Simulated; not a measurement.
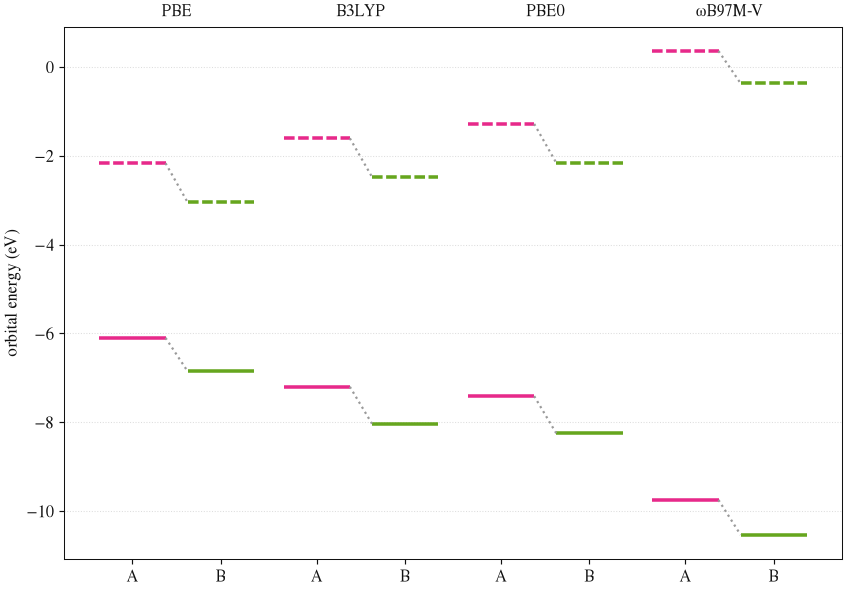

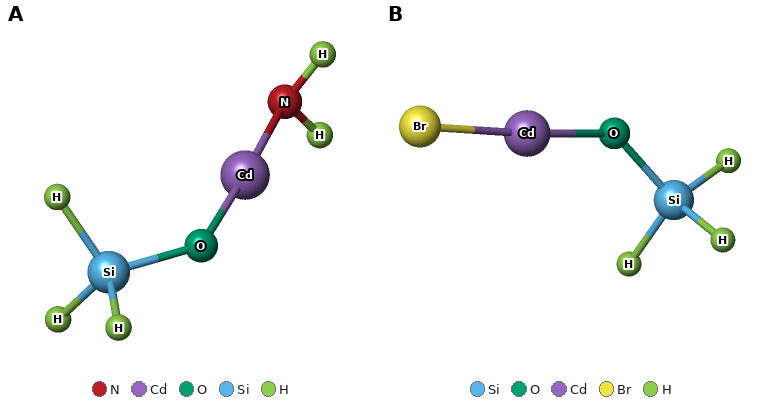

One change: A, CdSiNH₅O (SMILES [NH2][Cd][O][SiH3]), becomes B, CdSiH₃OBr (SMILES [SiH3][O][Cd][Br]). NH₂ on Cd is replaced by Br. HOMO (solid) and LUMO (dashed) computed in def2-TZVPP at PBE0-D4/def2-TZVP geometries, both minima by their frequencies, gas phase. Empty levels above zero depend strongly on the basis.

### What does the change do to HOMO and LUMO?

PBE: the HOMO falls by 0.76 eV, the LUMO falls by 0.88 eV, and the separation goes from 3.93 to 3.81 eV. B3LYP: the HOMO falls by 0.83 eV, the LUMO falls by 0.87 eV, and the separation goes from 5.59 to 5.56 eV. PBE0: the HOMO falls by 0.84 eV, the LUMO falls by 0.88 eV, and the separation goes from 6.13 to 6.09 eV. ωB97M-V: the HOMO falls by 0.79 eV, the LUMO falls by 0.73 eV, and the separation goes from 10.11 to 10.17 eV.

### Do the functionals agree on the effect?

They agree on the direction for both levels; the HOMO shift lies between −0.84 and −0.76 eV and the LUMO shift between −0.88 and −0.73 eV, while the separations themselves differ by up to 6.4 eV between functionals.

Caveats: core potentials past krypton; one conformer of each flexible molecule.
